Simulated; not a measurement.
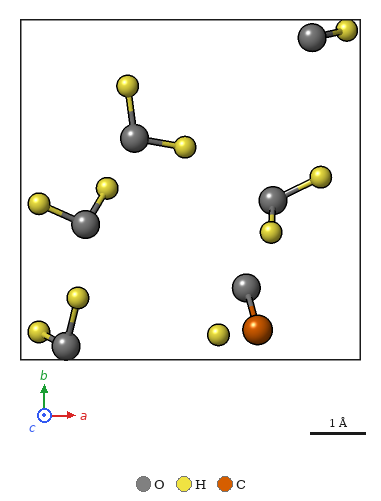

Starting frame of a dynamics run of a periodic cell with 4 H2O + 1 HCOOH at 0.824 g/cm³. A ball-and-stick model of the simulation cell, seen along the c axis.

Method: DFT PBE, scalar-relativistic, plane waves, PAW.

Input
```yaml
crystal:
  lattice:
    - [6.196286, 0.0, 0.0]
    - [0.0, 6.196286, 0.0]
    - [0.0, 0.0, 6.196286]
  atoms:
    - { symbol: O, position: [0.19148337, 0.39781482, 0.87075384] }
    - { symbol: H, position: [0.2548118, 0.50433346, 0.76566183] }
    - { symbol: H, position: [0.05419367, 0.45884247, 0.91508008] }
    - { symbol: O, position: [0.74271974, 0.46812155, 0.43913141] }
    - { symbol: H, position: [0.73718331, 0.37465951, 0.56724568] }
    - { symbol: H, position: [0.88328161, 0.53711747, 0.44339499] }
    - { symbol: O, position: [0.13386827, 0.03945576, 0.65427586] }
    - { symbol: H, position: [0.16866888, 0.18165165, 0.7300232] }
    - { symbol: H, position: [0.05392304, 0.08166269, 0.52563677] }
    - { symbol: O, position: [0.33535216, 0.65136703, 0.55693123] }
    - { symbol: H, position: [0.4838691, 0.62529623, 0.50809999] }
    - { symbol: H, position: [0.31508085, 0.80525278, 0.58411258] }
    - { symbol: O, position: [0.85795153, -0.05244447, 0.96782421] }
    - { symbol: C, position: [0.69743931, 0.08767173, 0.95291159] }
    - { symbol: O, position: [0.66421825, 0.21119232, 0.80258336] }
    - { symbol: H, position: [0.95949382, -0.03082187, 0.83903759] }
    - { symbol: H, position: [0.58227589, 0.07316206, 1.09023887] }
basis:
  ecutwfc: 420.0
kpoints:
  mp_grid: { grid: [1, 1, 1] }
hamiltonian:
  xc: pbe
scf:
  occupations: { method: fermi_dirac, width: 0.05 }
  lower_state_search: "off"
md:
  timestep: 0.5
  n_steps: 300
  ensemble: nvt_langevin
  temperature: 300.0
  initial_velocities: maxwell_boltzmann
  seed: 282499
  friction: 0.02
```

Command:
```bash
dft run input.yaml --threads 1 --pin off --max-ram 3072MiB --backend cpu --events-out ev --progress --plain --runs-dir out
```

Q: What does the trajectory do?

A: The mean temperature in the second half is 319 K (standard deviation 57 K). The potential energy still changes at the end, so equilibrium isn't shown. The potential energy in the second half lies on average 34.3 meV per atom above the first frame. Root-mean-square distances from the starting positions over the second half, with the common drift of all atoms taken out: H 0.27 Å, O 0.17 Å, C 0.13 Å. The heavy atoms stay within a fraction of a molecule's size of their starting places; so short a run doesn't tell a liquid from a solid.

Along the run (each row but the first and the last is the mean over the interval that it begins):

```csv
time (fs),potential energy (meV/atom),T (K)
0.0,0.0,282
15.0,17.6,198
30.0,21.2,171
45.0,22.4,213
60.0,24.8,288
75.0,34.5,267
90.0,42.0,270
105.0,32.3,316
120.0,30.2,361
135.0,32.9,379
150.0,22.6,453
```

The paths of the atoms, magnified 2 times:

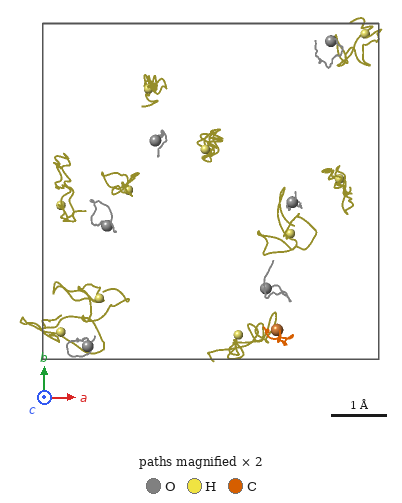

Limits of the set-up: the periodic images lie only 6.2 Å apart, so the values are limited by the cell's size.

A run of the PBE dynamics calculation behind this (17 atoms in its input) took 4.6 min (wall time) on one thread of Arm Neoverse V2. The host was shared, so the time is rough. The program was a development build.
